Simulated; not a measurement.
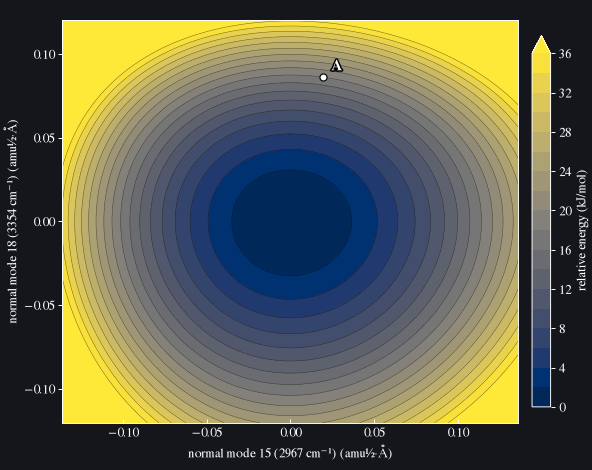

ZnMe(CCH) (C3H4Zn). 
- First axis: normal mode 15 (2967 cm⁻¹). Second axis: normal mode 18 (3354 cm⁻¹).
- Nothing is relaxed (straight displacements along the two mass-weighted modes).
- Grid: 15 × 15 points.
- All energies are given in kJ/mol relative to the lowest grid point.
- Method: RKS SPW92 (LDA)/def2-TZVP.

In the figure: filled contours, one colour for all values above the top of the scale, the point A. Between grid points the surface is interpolated.

Q: Which way does the force act at A, and how strong is it?

A: A, at normal mode 15 (2967 cm⁻¹) = 0.019 amu½·Å, normal mode 18 (3354 cm⁻¹) = 0.086 amu½·Å, is not a stationary point. The computed force is 59 kJ/mol for each amu½·Å towards smaller values of normal mode 15 (2967 cm⁻¹) and 440 kJ/mol for each amu½·Å towards smaller values of normal mode 18 (3354 cm⁻¹).

The run behind this (8 atoms in its input) took 8.5 min on one thread of Intel Xeon 6975P-C (Granite Rapids). The host was shared, so the time is rough. The program was a development build.
